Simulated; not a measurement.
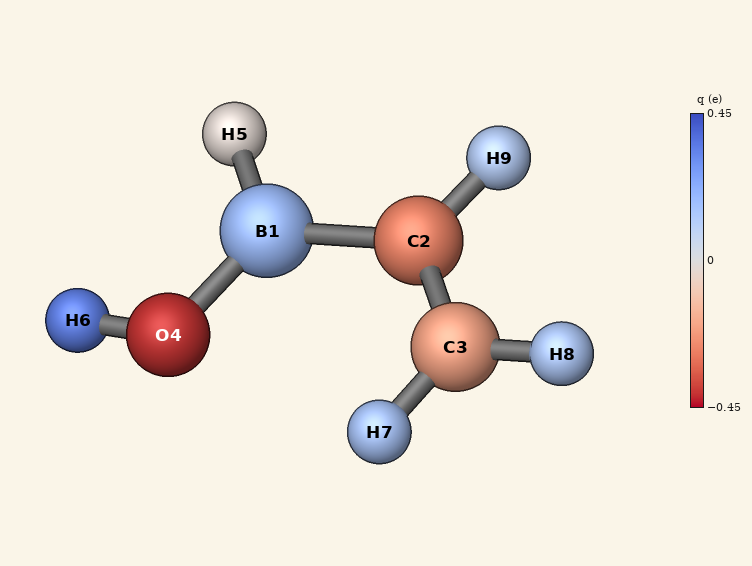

Atoms are coloured by their Mulliken charges. The computed structure is the end point of a PBE0-D4/def2-TZVP optimisation. No frequency run is at hand to confirm it as a minimum. Properties computed with RKS PBE0-D4/def2-TZVP.

**Which atom carries the highest charge (most positive or least negative)?**

H6 (0.33 e).

**And the lowest?**

O4 (−0.40 e).

Give the Mulliken charges atom by atom.

```
atom  value (e)
  B1       0.17
  C2      −0.27
  C3      −0.20
  O4      −0.40
  H5      −0.02
  H6       0.33
  H7       0.14
  H8       0.13
  H9       0.11
```

Mulliken values depend strongly on the basis set and can even reverse the polarity of a bond.

The PBE0-D4/def2-TZVP run behind this (9 atoms in its input) took 28 s of wall time on 2 threads of Arm Neoverse V1. The host was shared, and the program was a development build.
